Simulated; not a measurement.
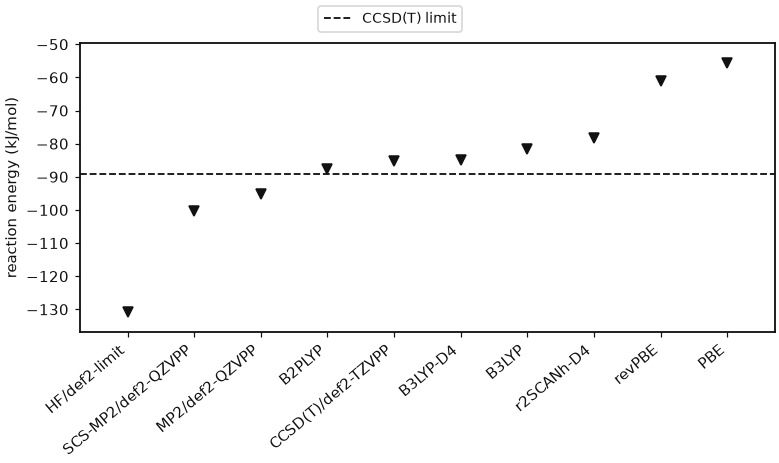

Electronic reaction energy of BSiNH₅Cl (B[SiH](N)Cl) + H₂S (S) → SiNH₄SCl (N[SiH](S)Cl) + BH₃ (B) (SMILES in brackets) at several levels (functionals in def2-TZVPP unless a basis is named), isolated molecules at PBE0-D4 triple-zeta geometries, minima by their frequencies, no zero-point or thermal terms. The line is frozen-core CCSD(T) at the basis limit (MP2 extrapolated from triple and quadruple zeta, plus CCSD(T) less MP2 in a smaller set). B2PLYP holds a correlation term that converges slowly with the basis, so part of the distance to the limit is basis error. No dispersion term is added to B2PLYP, B3LYP, revPBE and PBE. The distance of SCS-MP2/def2-QZVPP, MP2/def2-QZVPP and CCSD(T)/def2-TZVPP to the limit includes basis error. The limit lies 4.1 kJ/mol from CCSD(T)/def2-TZVPP, so the line itself is uncertain by a part of that.

What do zero-point energy and temperature add?

Zero-point change −0.6 kJ/mol; at 298.15 K and 1 bar the CCSD(T) limit plus thermal terms gives an enthalpy of reaction of −89.3 and a free energy of −87.1 kJ/mol (harmonic PBE0-D4 modes, ideal gas).

What range do the values span, the line included?

From −130.9 kJ/mol (HF/def2-limit) to −55.6 kJ/mol (PBE).
